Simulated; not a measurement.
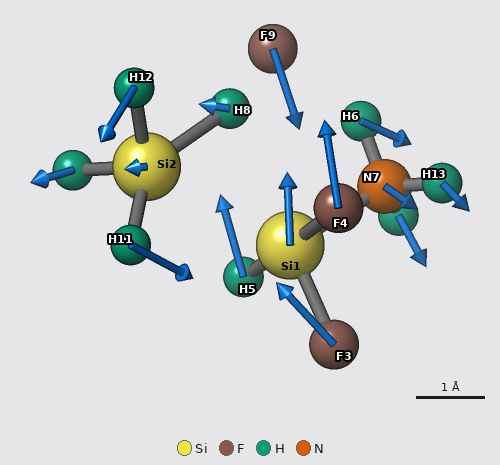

A constrained relaxation of Si2NH8F3. The starting structure is drawn; blue arrows show the displacements, magnified 2 times. The two geometries are superimposed by the best rigid fit.

The picture is a ball-and-stick view, seen at a tilt.

The reaction that was planned forms Si1–N7, H6–F9, Si2–H8 and breaks Si1–Si2, H6–N7, H8–F9 (atoms numbered from 1 in input order).

Computed with RKS PBE0-D4/def2-SVP. (held fixed: the distance between atoms 1 (Si) and 7 (N), the distance between atoms 6 (H) and 9 (F), the distance between atoms 2 (Si) and 8 (H), the distance between atoms 1 (Si) and 2 (Si), the distance between atoms 6 (H) and 7 (N), the distance between atoms 8 (H) and 9 (F), counting from 1; force threshold 0.04 eV/Å; at most 150 steps)

Q: Describe the change and its energy.

A: The largest moves after the best rigid fit, 0.67 Å, are those of F and H atoms. Largest moves by element: F 0.67 Å, H 0.67 Å, Si 0.56 Å, N 0.31 Å. Some distances before and after: F–Si 3.027 → 1.880 Å, H–Si 2.205 → 1.869 Å, H–Si 1.468 → 1.496 Å, F–Si 1.624 → 1.650 Å. New bonds form: F–Si (3.03 → 1.88 Å). Bond angles that change, for instance: H–Si–H 144.1° → 116.7°, H–Si–H 91.6° → 108.2°, Si–N–H 104.7° → 92.2°. Over 11 accepted moves (13 points after the start) the energy falls by 0.882 eV. Largest force component left free by the constraints: 0.79 eV/Å at the start, 0.01 eV/Å at the end. The line search rejected the trial steps at points 8, 10 of the run, counted from 0.

The PBE0-D4/def2-SVP run behind this (14 atoms in its input) took 30 s (wall time) on 5 threads of AMD EPYC 7R13. Launch command: `dft run in.yaml --threads 5 --pin off --events-out ev --progress --plain --max-ram 66560MiB --backend cpu`. The host was shared with other jobs. The program was a development build.
